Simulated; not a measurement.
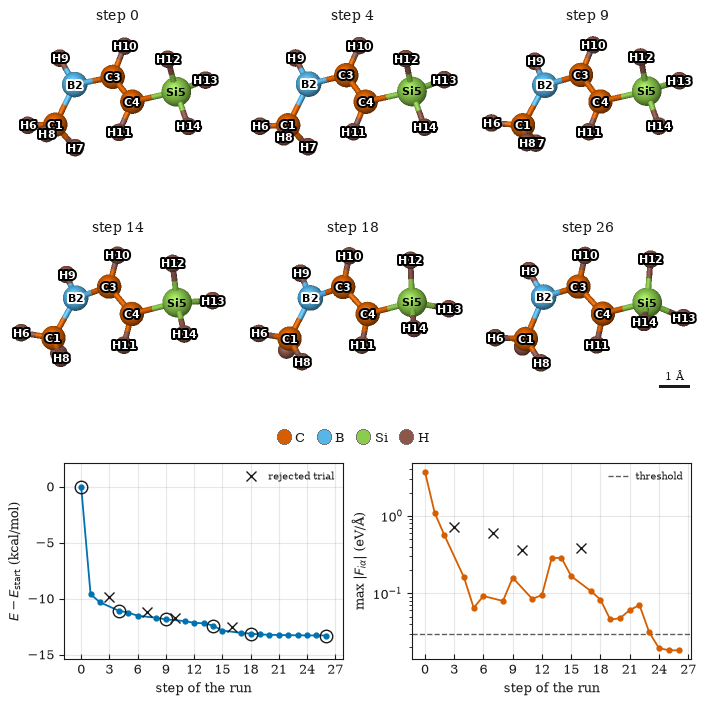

Frames of a relaxation of C$_{3}$H$_{9}$BSi (coarse preliminary run), marked on the history of the run. Style: ball-and-stick. Shown at a tilt.

The start comes from a force field.

All numbers below come from RKS PBE-D4/def2-SVP. Settings: force threshold 0.03 eV/Å; at most 200 steps.

Question: Describe the path.

Answer: The largest moves after the best rigid fit, 1.19 Å, are those of H7 and H8. By element the largest moves are H 1.19 Å, C 0.22 Å, Si 0.07 Å, B 0.05 Å. Among the contacts that change: C3–C4 1.292 → 1.363 Å, Si5–H13 1.441 → 1.507 Å, C4–Si5 1.826 → 1.883 Å, Si5–H14 1.451 → 1.507 Å. Among the angles between lasting bonds that change: C4–Si5–H13 105.7° → 110.4°, B2–C3–C4 127.6° → 123.5°, C1–B2–C3 120.4° → 124.4°. Among other motions, groups turn about C1–B2 by about 65°, C4–Si5 by about 60°. The energy falls by 13.3 kcal/mol in 22 accepted moves (26 points after the start). Largest force component: 3.7 eV/Å at the start, 0.018 eV/Å at the end. The line search rejected the trial steps at points 3, 7, 10, 16 of the run, counted from 0. From step 0 to 4: H atoms move most (0.14 Å), energy −11.1 kcal/mol. From step 4 to 9: H7 moves most (0.42 Å), energy −0.77 kcal/mol. From step 9 to 14: H10 moves most (0.33 Å), energy −0.55 kcal/mol. From step 14 to 18: H atoms move most (0.33 Å), energy −0.72 kcal/mol. From step 18 to 26: H9 moves most (0.34 Å), energy −0.17 kcal/mol.

```
step  E − E(0), kcal/mol  largest force component, eV/Å      note
   0                0.00                         3.7320          
   1               -9.61                         1.0967          
   2              -10.34                         0.5609          
   3               -9.85                         0.7247  rejected
   4              -11.09                         0.1608          
   5              -11.25                         0.0648          
   6              -11.54                         0.0921          
   7              -11.24                         0.6051  rejected
   8              -11.72                         0.0794          
   9              -11.85                         0.1587          
  10              -11.77                         0.3642  rejected
  11              -12.01                         0.0846          
  12              -12.16                         0.0948          
  13              -12.21                         0.2854          
  14              -12.41                         0.2862          
  15              -12.85                         0.1661          
  16              -12.51                         0.3879  rejected
  17              -13.07                         0.1071          
  18              -13.13                         0.0825          
  19              -13.20                         0.0458          
  20              -13.23                         0.0474          
  21              -13.25                         0.0606          
  22              -13.27                         0.0702          
  23              -13.28                         0.0311          
  24              -13.29                         0.0195          
  25              -13.30                         0.0183          
  26              -13.30                         0.0182
```

Timing: the run behind this (14 atoms in its input) took 38 s on 4 threads of Arm Neoverse V1. Command: `dft run in.yaml --threads 4 --pin off --events-out ev --progress --plain --max-ram 10444MiB`. The host was shared, so the time is rough. The program was a development build.
